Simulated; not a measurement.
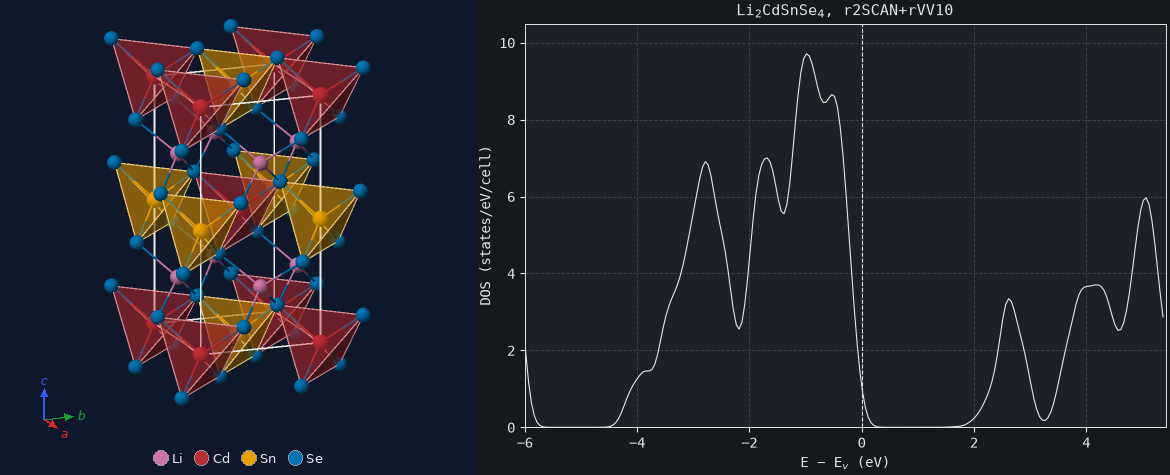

Density of states, beside the structure. Energies are counted from the top of the valence band. The curve is built from the levels of the k mesh with Gaussians 0.3 eV wide, which also blur the band edges.

System: Li2CdSnSe4, space group I-42m (No. 121), 8 atoms in the cell, stannite type.

```
Li Cd Sn Se
1.0
    -2.94936    2.94936    5.89488
     2.94936   -2.94936    5.89488
     2.94936    2.94936   -5.89488
Li Cd Sn Se
2 1 1 4
Direct
  0.75000 0.25000 0.50000
  0.25000 0.75000 0.50000
  0.00000 0.00000 0.00000
  0.50000 0.50000 0.00000
  0.87253 0.87253 0.48217
  0.12747 0.60964 0.00000
  0.60964 0.12747 0.00000
  0.39036 0.39036 0.51783
```

DFT, r2SCAN+rVV10, plane waves, PAW, no spin polarisation, 8×8×8 k mesh, Fermi-Dirac smearing of 0.03 eV.

Question: Is there a gap at the Fermi level, and how wide?

Answer: There is a gap; over the k points computed it is 1.68 eV (direct among those points).

Question: How wide is the upper valence band?

Answer: The upper group of valence states starts about 4.2 eV under the valence-band top, with a gap beneath it; it holds about 22 electrons a cell.

Question: Where is the tallest peak of the filled states in the window?

Answer: Within the window shown, the tallest peak of the filled states lies 1.0 eV under the valence-band top, at about 9.7 states per eV and cell.

The r2SCAN+rVV10 single point behind this (8 atoms in its input) needed 77 s (wall time) on 4 threads of Arm Neoverse V1. The command was `dft run input.yaml --threads 4 --pin off --max-ram 4608MiB --backend cpu --events-out ev --progress --plain --runs-dir out`. The host was shared with other jobs. The program was a development build.
